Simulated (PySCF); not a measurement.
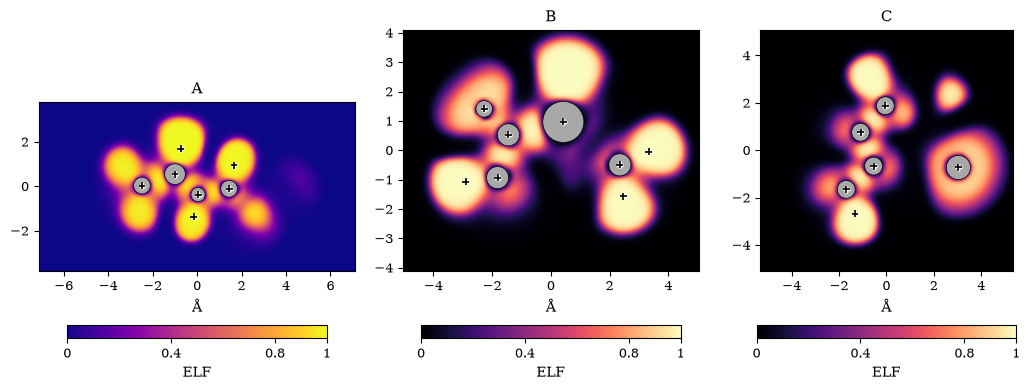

The ELF of 3 systems, each on a plane through atoms (crosses mark nuclei in the plane; grey discs cover the cores).

Computed with PBE0/pcSseg-1, SCF density, gas phase, non-relativistic (PySCF 2.14.0).

System 1: C5H9NOSi, the plane of atoms C6, C7 and H16. Geometry: GFN2-xTB.

```yaml
atoms:
  - { symbol: C, position_ang: [-1.8962, 1.6422, 0.5920] }
  - { symbol: C, position_ang: [-1.3323, 0.4603, 0.4466] }
  - { symbol: C, position_ang: [-1.6266, -0.6257, -0.5554] }
  - { symbol: N, position_ang: [-0.4711, -1.4498, -0.2151] }
  - { symbol: Si, position_ang: [0.0168, -0.6220, 1.2229] }
  - { symbol: C, position_ang: [1.8604, -0.0829, 1.1798] }
  - { symbol: C, position_ang: [2.4439, 0.2818, -0.1555] }
  - { symbol: O, position_ang: [2.4952, -0.0309, 2.2080] }
  - { symbol: H, position_ang: [-1.5814, 2.3282, 1.3605] }
  - { symbol: H, position_ang: [-2.7001, 1.9775, -0.0475] }
  - { symbol: H, position_ang: [-1.6082, -0.3032, -1.6009] }
  - { symbol: H, position_ang: [-2.5853, -1.1162, -0.3561] }
  - { symbol: H, position_ang: [-0.4365, -2.4057, -0.5289] }
  - { symbol: H, position_ang: [-0.2789, -1.1514, 2.5565] }
  - { symbol: H, position_ang: [1.8827, 1.1230, -0.5583] }
  - { symbol: H, position_ang: [3.4967, 0.5427, -0.0722] }
  - { symbol: H, position_ang: [2.3140, -0.5560, -0.8370] }
```

System 2: C6H13ClOSi, the plane of atoms C2, C3 and C4. Geometry: GFN2-xTB.

```tsv
atom	x (Å)	y (Å)	z (Å)
C	-2.5912	0.4094	-0.1905
C	-1.0966	0.1230	-0.3434
C	-0.7586	-1.1828	0.3808
C	0.6665	-1.7097	0.1777
O	1.6239	-1.0864	1.0094
C	2.4714	-0.1518	0.3666
Si	1.5334	1.3603	-0.3585
Cl	1.6176	1.2706	-2.3854
C	-0.2847	1.3098	0.1952
H	-2.8660	1.3141	-0.7288
H	-2.8454	0.5423	0.8594
H	-3.1827	-0.4140	-0.5853
H	-0.8828	-0.0033	-1.4111
H	-1.4458	-1.9564	0.0305
H	-0.9186	-1.0547	1.4536
H	0.6827	-2.7710	0.4554
H	0.9573	-1.6282	-0.8765
H	3.0692	-0.6641	-0.4019
H	3.1633	0.1685	1.1474
H	2.1836	2.6063	0.0513
H	-0.7686	2.2331	-0.1321
H	-0.3383	1.3040	1.2851
```

System 3: C6H12BNSi, the plane of atoms C5, N6 and B7. Geometry: GFN2-xTB.

```xyz
21

C    -4.5972    0.9895    0.4009
C    -3.5850    0.4639    0.0329
C    -2.3742   -0.1661   -0.3807
C    -1.8562   -1.3614    0.3888
C    -1.1374   -0.0501    0.4885
N     0.1388    0.1217   -0.1094
B     1.1965    0.8910    0.3529
C     2.5597    0.8753   -0.4351
Si    3.6768   -0.5410    0.1688
H    -5.4860    1.4518    0.7107
H    -2.2234   -0.1693   -1.4549
H    -1.3972   -2.1582   -0.1784
H    -2.4273   -1.6984    1.2401
H    -1.2385    0.5077    1.4107
H     0.2395   -0.4192   -0.9584
H     1.0544    1.4986    1.3471
H     3.1098    1.8080   -0.3111
H     2.4087    0.7417   -1.5081
H     3.0034   -1.8318   -0.0261
H     4.9201   -0.5490   -0.6122
H     4.0058   -0.3877    1.5873
```

**Match each panel to its system.**

Panel A is system 3, C6H12BNSi: the plane holds C, N, B and H. B–N (1.39 Å): the ELF peaks at about 0.95 between the atoms; a polar covalent bond. Panel B is system 1, C5H9NOSi: the plane holds C, Si, O and H. C–O (1.21 Å): the ELF peaks at about 0.85 between the atoms: a short, multiple covalent bond. Panel C is system 2, C6H13ClOSi: the plane holds C, Cl and H. C–C (1.53 Å): the ELF peaks at about 0.95 between the atoms (a shared electron pair).

Cost: 3 timed runs behind this (PBE0/pcSseg-1 NMR shielding; inputs of 17 to 22 atoms) needed 70 s to 2 min of wall time each, on one thread of Arm Neoverse N1. The hosts were shared with other jobs.
